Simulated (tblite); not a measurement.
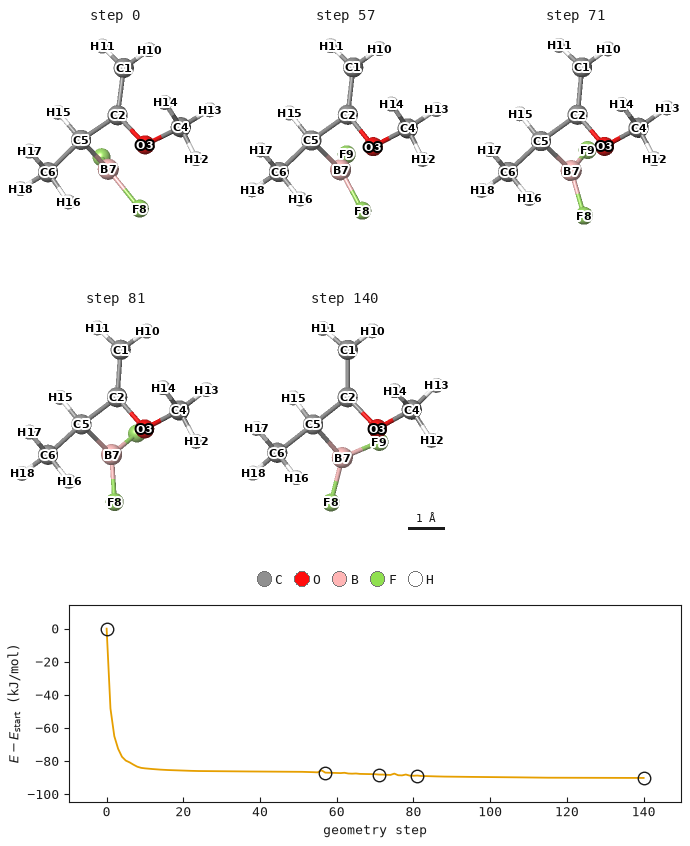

Frames of a relaxation of C₅H₉BF₂O, marked on the history of the run. A ball-and-stick model, seen from a free direction.

The calculation used tblite 0.8.0, GFN2-xTB geometry optimisation, gas phase. 

Describe the path.

Over 140 geometry steps the energy falls by 90.1 kJ/mol. F9 moves most after the best rigid fit: 1.58 Å. Largest moves by element: F 1.58 Å, H 0.43 Å, O 0.25 Å, C 0.24 Å, B 0.23 Å. Near-neighbour distances that change, for instance: B7–F8 1.450 → 1.316 Å, B7–F9 1.440 → 1.317 Å, C2–O3 1.427 → 1.365 Å, C4–H12 1.118 → 1.088 Å. Bond angles that change, for instance: O3–C2–C5 117.2° → 109.9°, C2–O3–C4 124.0° → 117.9°, F8–B7–F9 119.7° → 113.7°. Among other motions, groups turn about C5–B7 by about 70°. Cost: 5.5 s on 1 thread of Intel(R) Xeon(R) Processor @ 2.50GHz (shared host). From step 0 to 57: F9 moves most (0.48 Å), energy −86.9 kJ/mol. From step 57 to 71: F9 moves most (0.37 Å), energy −1.18 kJ/mol. From step 71 to 81: F atoms move most (0.30 Å), energy −0.59 kJ/mol. From step 81 to 140: F9 moves most (0.52 Å), energy −1.45 kJ/mol.
